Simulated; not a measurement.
# Calculations on BH5Se

### Relaxation

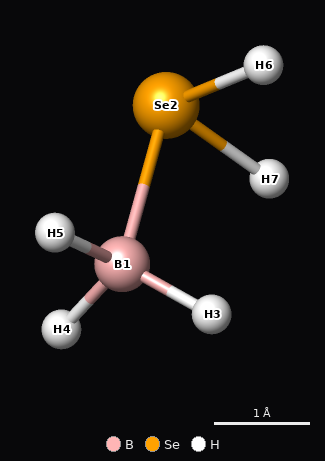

Starting structure of BH5Se. The picture is a ball-and-stick view, seen from a free direction.

The run was meant to prepare an end point of a later path (torsion) calculation, from a guessed geometry; whether the relaxed structure still is that end point isn't judged here.

Theory: RKS B3LYP/def2-TZVP.

Input file:
```yaml
crystal:
  periodic: [false, false, false]
  atoms:
    - { symbol: B, position_ang: [-0.5114, -0.3552, -0.4278] }
    - { symbol: Se, position_ang: [1.0436, 0.8423, -0.0261] }
    - { symbol: H, position_ang: [-0.9321, -0.8911, 0.5288] }
    - { symbol: H, position_ang: [-0.2003, -1.0858, -1.2911] }
    - { symbol: H, position_ang: [-1.4522, 0.3702, -0.8391] }
    - { symbol: H, position_ang: [0.3802, 1.3612, 1.2641] }
    - { symbol: H, position_ang: [1.7335, -0.3095, 0.7454] }
basis:
  gaussian: { orbitals: def2-TZVP }
hamiltonian:
  xc: b3lyp
relax:
  f_tol: 0.015
  max_steps: 40
```

Command:
```bash
dft run input.yaml --threads 2 --pin off --max-ram 3072MiB --backend cpu --events-out ev --progress --plain --runs-dir out
```

What does the optimiser find from here?

Answer. B1 moves most after the best rigid fit: 0.23 Å. Largest moves by element: B 0.23 Å, H 0.20 Å, Se 0.09 Å. Some distances before and after: B1–Se2 2.003 → 2.198 Å, Se2–H7 1.548 → 1.475 Å, Se2–H6 1.541 → 1.475 Å, B1–H5 1.257 → 1.200 Å. Bond angles that change, for instance: H3–B1–H5 105.2° → 117.2°, B1–Se2–H7 90.1° → 101.6°, B1–Se2–H6 92.0° → 101.6°. After 5 geometry steps the energy has fallen by 10.8 kcal/mol. The largest force component goes from 2.8 to 0.012 eV/Å. The run took 7.8 s on 2 threads of Intel(R) Xeon(R) Platinum 8488C (Sapphire Rapids) (shared host), peak memory 0.22 GiB.

Final geometry:

```xyz
7

B    -0.7089   -0.4451   -0.4949
Se    1.0203    0.7961    0.0520
H    -1.0059   -0.9979    0.5233
H    -0.1944   -1.1106   -1.3514
H    -1.4424    0.4221   -0.8837
H     0.5483    1.4298    1.2972
H     1.8444   -0.1624    0.8117
```

After the run, drawn alike:

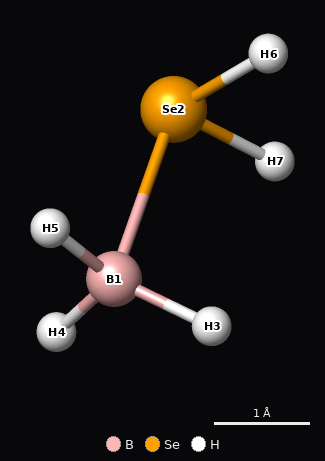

### Relaxation

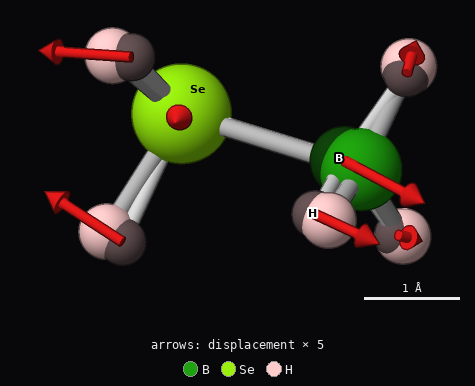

A relaxation of BH₅Se. The starting structure is drawn faded, the final one solid; red arrows show the displacements, 5 times their true length. The two geometries are superimposed by the best rigid fit.

The picture is a ball-and-stick view, seen at a tilt.

The run was meant to prepare an end point of a later path (torsion) calculation, from a guessed geometry; whether the relaxed structure still is that end point isn't judged here.

These are results of RKS B3LYP/def2-TZVP, not measurements.

Input
```yaml
crystal:
  periodic: [false, false, false]
  atoms:
    - { symbol: B, position_ang: [-0.5114, -0.3552, -0.4278] }
    - { symbol: Se, position_ang: [1.0436, 0.8423, -0.0261] }
    - { symbol: H, position_ang: [-0.9321, -0.8911, 0.5288] }
    - { symbol: H, position_ang: [-0.2003, -1.0858, -1.2911] }
    - { symbol: H, position_ang: [-1.4522, 0.3702, -0.8391] }
    - { symbol: H, position_ang: [0.86032, 1.6137, -1.34721] }
    - { symbol: H, position_ang: [0.10125, 1.81854, 0.72005] }
basis:
  gaussian: { orbitals: def2-TZVP }
hamiltonian:
  xc: b3lyp
relax:
  f_tol: 0.015
  max_steps: 40
output:
  orbitals: {}
```

Command:
```bash
dft run input.yaml --threads 2 --pin off --max-ram 3072MiB --backend cpu --events-out ev --progress --plain --runs-dir out
```

Question: Describe the change and its energy.

Answer: The largest move after the best rigid fit is that of B1, 0.24 Å. Largest moves by element: B 0.24 Å, H 0.23 Å, Se 0.10 Å. Near-neighbour distances that change, for instance: B1–Se2 2.003 → 2.200 Å, Se2–H7 1.548 → 1.474 Å, Se2–H6 1.541 → 1.474 Å, B1–H5 1.257 → 1.196 Å. Among the angles between lasting bonds that change: Se2–B1–H3 112.8° → 98.8°, H3–B1–H5 105.2° → 117.2°, B1–Se2–H7 90.1° → 101.4°. Over 4 geometry steps the energy falls by 47.4 kJ/mol. Largest force component: 2.7 eV/Å at the start, 0.011 eV/Å at the end.

### Path

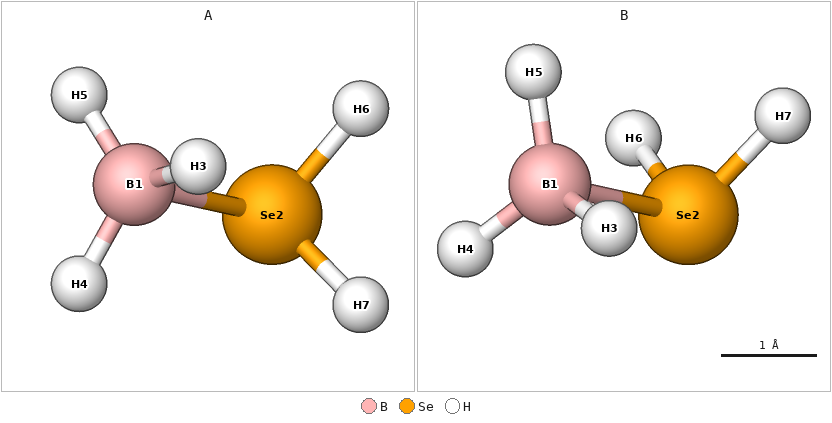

The two relaxed end points of a path for BH5Se. The picture is a ball-and-stick view, seen at a tilt.

The calculation used an electronic-structure code, RKS B3LYP/def2-TZVP.

Settings: 7 movable images; climbing image; force threshold 0.03 eV/Å; iteration limit 60.

Start:
```xyz
7

B    -0.7087   -0.4447   -0.4956
Se    1.0204    0.7959    0.0530
H    -1.0065   -0.9980    0.5221
H    -0.1937   -1.1099   -1.3521
H    -1.4418    0.4228   -0.8843
H     0.5478    1.4290    1.2983
H     1.8438   -0.1631    0.8128
```

End:
```xyz
7

B    -0.6887   -0.4971   -0.4739
Se    1.2525    0.1746    0.3151
H    -0.6895   -1.6141   -0.0346
H    -0.4561   -0.4011   -1.6475
H    -1.4768    0.2730   -0.0088
H     1.1851    1.6257    0.0625
H     0.9349    0.3712    1.7413
```

Predict the minimum-energy path and its barrier.

The barrier is about 1.32 kcal/mol in both directions, with image 4 at the top; the ends have the same energy. The motion is a rotation about the B1–Se2 bond by about 120°. No bond forms or breaks between the ends. Among the angles between lasting bonds that change up to the highest image: Se2–B1–H3 104.2° → 101.1°, Se2–B1–H5 98.8° → 101.1°. The band converged in 7 iterations, with a climbing image at the top. At the top, the vibrational analysis gives one imaginary mode (179i cm⁻¹), as a transition state must have.

Energies of the converged images:

| image | path (Å) | E (kcal/mol) |
| --- | --- | --- |
| 0 | 0.00 | 0.00 |
| 1 | 0.34 | 0.20 |
| 2 | 0.69 | 0.68 |
| 3 | 1.03 | 1.14 |
| 4 | 1.37 | 1.32 |
| 5 | 1.72 | 1.14 |
| 6 | 2.06 | 0.67 |
| 7 | 2.41 | 0.19 |
| 8 | 2.75 | 0.00 |

The geometry at the top of the path:

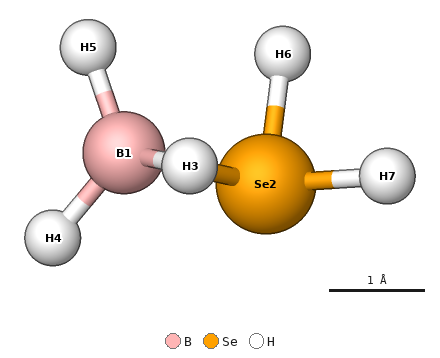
